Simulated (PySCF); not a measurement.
C$_{6}$H$_{16}$BNSi

```yaml
atoms:
  - { symbol: C, position_ang: [2.8325, 1.5442, -0.7147] }
  - { symbol: C, position_ang: [1.7218, 1.3022, -0.0436] }
  - { symbol: C, position_ang: [1.5146, 0.1462, 0.8782] }
  - { symbol: C, position_ang: [0.2911, -0.7052, 0.4662] }
  - { symbol: C, position_ang: [0.5811, -1.3354, -0.9014] }
  - { symbol: C, position_ang: [0.1343, -1.8400, 1.4921] }
  - { symbol: B, position_ang: [-1.0338, 0.2023, 0.5023] }
  - { symbol: N, position_ang: [-1.8772, 0.3372, -0.5990] }
  - { symbol: Si, position_ang: [-3.3991, 1.1692, -0.7730] }
  - { symbol: H, position_ang: [3.6943, 0.9013, -0.6338] }
  - { symbol: H, position_ang: [2.9362, 2.3939, -1.3688] }
  - { symbol: H, position_ang: [0.8664, 1.9595, -0.1427] }
  - { symbol: H, position_ang: [2.4131, -0.4765, 0.9024] }
  - { symbol: H, position_ang: [1.3406, 0.5327, 1.8865] }
  - { symbol: H, position_ang: [0.7181, -0.5669, -1.6604] }
  - { symbol: H, position_ang: [-0.2333, -1.9924, -1.2040] }
  - { symbol: H, position_ang: [1.4930, -1.9306, -0.8617] }
  - { symbol: H, position_ang: [-0.0254, -1.4390, 2.4902] }
  - { symbol: H, position_ang: [1.0245, -2.4683, 1.5114] }
  - { symbol: H, position_ang: [-0.7194, -2.4654, 1.2381] }
  - { symbol: H, position_ang: [-1.3249, 0.7692, 1.4876] }
  - { symbol: H, position_ang: [-1.5904, -0.1585, -1.4323] }
  - { symbol: H, position_ang: [-3.4241, 1.6623, -2.1532] }
  - { symbol: H, position_ang: [-3.4503, 2.2633, 0.1911] }
  - { symbol: H, position_ang: [-4.4947, 0.2186, -0.5481] }
```

Geometry: GFN2-xTB.

The calculation used PySCF, PBE0/pcSseg-1, SCF density, gas phase, non-relativistic.

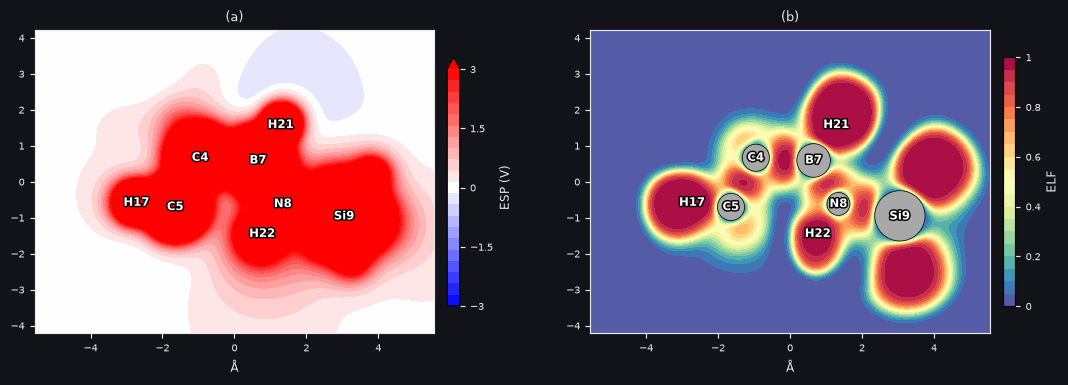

Figure 1. (a) electrostatic potential; (b) ELF on the plane of atoms C5, C4 and B7. Grey discs cover the atomic cores in the ELF map.

Q: Read the bonding off the picture.

A: The section cuts through C, B, N, Si and H sites. B–N (1.39 Å): the ELF peaks at about 0.90 between the atoms; a short, strongly polar bond. C–B (1.61 Å): the ELF peaks at about 1 between the atoms: localised, covalent bonding. Si–N (1.74 Å): the ELF peaks at about 0.90 between the atoms (a shared but strongly polarised pair). N–H (1.01 Å): the ELF climbs to about 1 towards the hydrogen, as it does in any bond to H; an ordinary covalent bond to hydrogen. C–H (1.09 Å): the ELF climbs to about 1 towards the hydrogen; an ordinary covalent bond to hydrogen. The potential has no marked negative region in this plane.

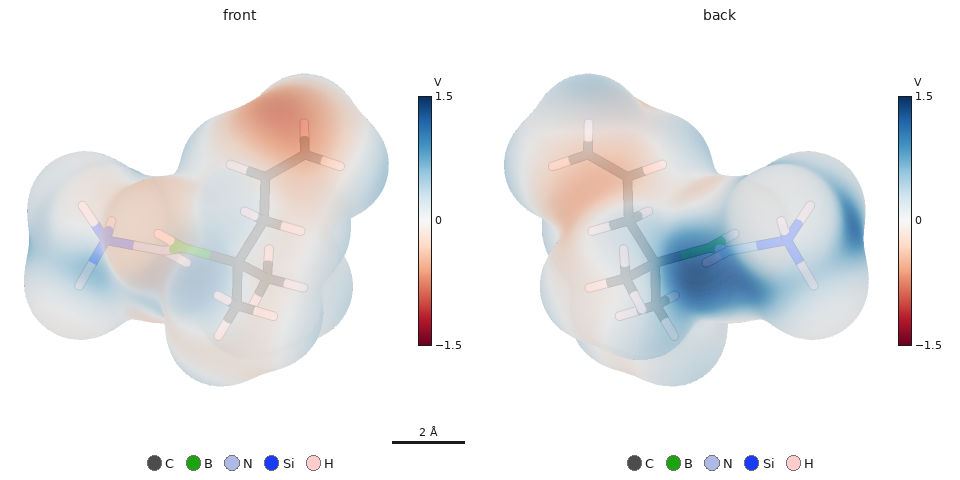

Figure 2. The electrostatic potential painted on the density surface at 0.001 e/bohr³, seen from the front and from behind; red is negative and blue positive.

Q: Where is the surface potential most negative and most positive?

A: The most negative region (about −0.7 V) lies over the π face of C1 and C2, the most positive (about +1.3 V) over H22.

Q: How polar is the molecule by this calculation?

A: Its dipole moment is 1.23 D.

Time and hardware: the PBE0/pcSseg-1 NMR shielding run behind this (25 atoms in its input) needed 2.2 min of wall time on one thread of Arm Neoverse N1, with a peak memory of 1.1 GiB. The host was shared with other jobs.
